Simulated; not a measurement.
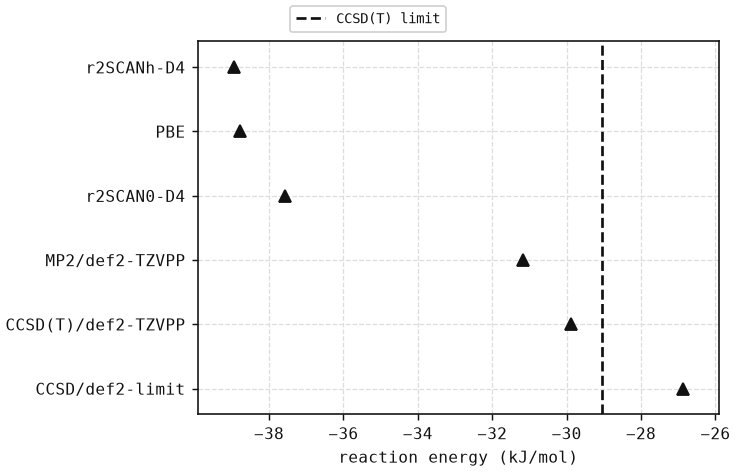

Electronic reaction energy of CH₄GeO (C[O][GeH]) [singlet] + CH₃Cl₂InS (C[S][In]([Cl])[Cl]) → C₂H₆GeOS (C[O][Ge][S]C) [singlet] + InHCl₂ ([Cl][InH][Cl]) (SMILES in brackets) at several levels (functionals in def2-TZVPP unless a basis is named), isolated molecules at PBE0-D4 triple-zeta geometries, minima by their frequencies, no zero-point or thermal terms. The line is frozen-core CCSD(T) at the basis limit (MP2 extrapolated from triple and quadruple zeta, plus CCSD(T) less MP2 in a smaller set). No dispersion term is added to PBE. The distance of MP2/def2-TZVPP and CCSD(T)/def2-TZVPP to the limit includes basis error. Core potentials past Kr.

**Which level comes closest to the line (CCSD(T) limit), and which misses most?**

Closest CCSD(T)/def2-TZVPP (−29.9 kJ/mol), against −29.1 kJ/mol; farthest r2SCANh-D4 (−38.9 kJ/mol).

**Give the values.**

```
             level  kJ/mol  less CCSD(T) limit
        r2SCANh-D4   −38.9                −9.9
               PBE   −38.8                −9.7
        r2SCAN0-D4   −37.6                −8.5
    MP2/def2-TZVPP   −31.2                −2.1
CCSD(T)/def2-TZVPP   −29.9                −0.8
   CCSD/def2-limit   −26.9                 2.2
     CCSD(T) limit   −29.1                 0.0
```

Note: no scalar relativity up to krypton; outer-core shells are correlated without core-valence functions, which makes the correlated values less sure; spin-orbit coupling is left out, and with In it can shift these values; one conformer of each flexible molecule.
